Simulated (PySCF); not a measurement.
## Atomic calculation, with input and output: Ga²⁺

Ga²⁺, configuration 1s2 2s2 2p6 3s2 3p6 3d9 4s2, multiplicity 2. Computed at this level: unrestricted PBE0, def2-QZVPPD, non-relativistic, point nucleus (PySCF).

### Input
```python
from pyscf import gto, scf, dft, mp, cc
import basis_set_exchange as bse
mol = gto.M(atom="Ga 0 0 0", charge=2, spin=1, symmetry="D2h",
            basis=gto.basis.parse(bse.get_basis("def2-QZVPPD", elements=["Ga"], fmt="nwchem")))
mf = dft.UKS(mol, xc="PBE0")
mf.irrep_nelec = {'Ag': (6, 5), 'B1g': (1, 1), 'B2g': (1, 1), 'B3g': (1, 1), 'B1u': (2, 2), 'B2u': (2, 2), 'B3u': (2, 2)}
mf.kernel()
```

The script is an equivalent of what the driver set up; the driver started from orbitals of its own, so the log can be shorter than this script's would be, and it computed the properties (radii, ⟨L²⟩, response) afterwards. It held the occupations shell by shell, which the script's counts by irreducible representation don't always enforce.

### Log (extracts)
```
damping factor = 0
level_shift factor = 0
DIIS = <class 'pyscf.scf.diis.CDIIS'>
diis_start_cycle = 1
diis_space = 10
diis_damp = 0
SCF conv_tol = 1e-09
SCF conv_tol_grad = None
number electrons alpha = 15  beta = 14
XC functionals = PBE0
    C. Adamo and V. Barone.,  J. Chem. Phys. 110, 6158 (1999)
    M. Ernzerhof and G. E. Scuseria.,  J. Chem. Phys. 110, 5029 (1999)
cycle= 1 E= -1923.00330100659  delta_E= -0.0104  |g|= 0.0973  |ddm|= 0.224
cycle= 2 E= -1923.00326065217  delta_E= 4.04e-05  |g|= 0.0959  |ddm|= 0.086
cycle= 3 E= -1923.0042859568  delta_E= -0.00103  |g|= 0.00258  |ddm|= 0.0354
cycle= 4 E= -1923.00428672315  delta_E= -7.66e-07  |g|= 6.1e-05  |ddm|= 0.00179
cycle= 5 E= -1923.00428672453  delta_E= -1.38e-09  |g|= 6.41e-06  |ddm|= 9.66e-05
cycle= 6 E= -1923.00428672455  delta_E= -2.46e-11  |g|= 7.2e-07  |ddm|= 8.58e-06
converged SCF energy = -1923.00428672455  <S^2> = 0.7504101  2S+1 = 2.0004101
```

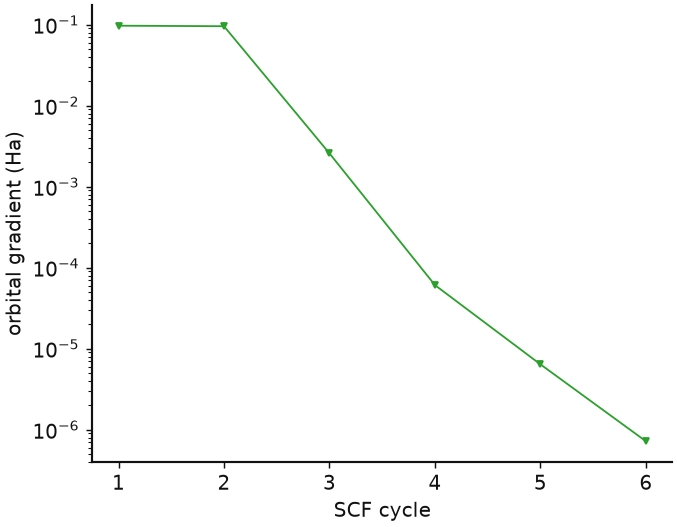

Fig. 1: Convergence: orbital gradient against the SCF cycle. The residual falls almost steadily, with no more than small rises or pauses. It goes from 0.097 to 7.2×10⁻⁷ in 6 steps.

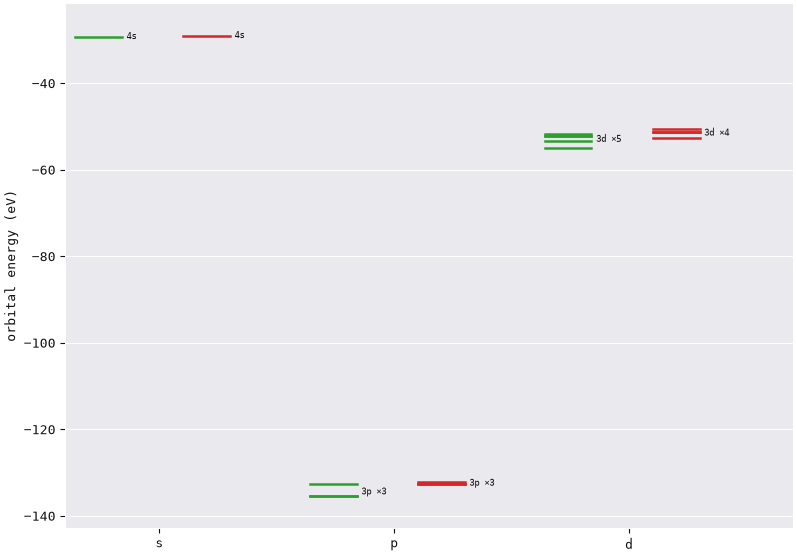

Fig. 2: Orbital energies of the mean field, from the top down to −135.4 eV, by angular momentum, α spin at the left of each column and β at the right; ×n counts the orbitals under one label. Empty levels that the record names by l alone aren't drawn. The highest filled orbital is 4s β at −29.0 eV, the lowest empty one d β at −43.4 eV.

### Summary

| quantity | value |
| --- | --- |
| outcome | converged |
| total energy | −1923.0043 hartree |
| kinetic energy | 1920.2431 hartree |
| ⟨S²⟩ | 0.750 |
| ⟨L²⟩ | 6.01 |
| SCF iterations | 6 |
| hardware | 1 CPU thread, shared host |
| CPU time | 3 s (integrals apart) |

### Notes

The driver held the occupations shell by shell, and empty d levels lie below the filled 4s. The script shown fixes the counts by irreducible representation only, so by itself it can fall to another configuration. This is not the ground configuration of the species.
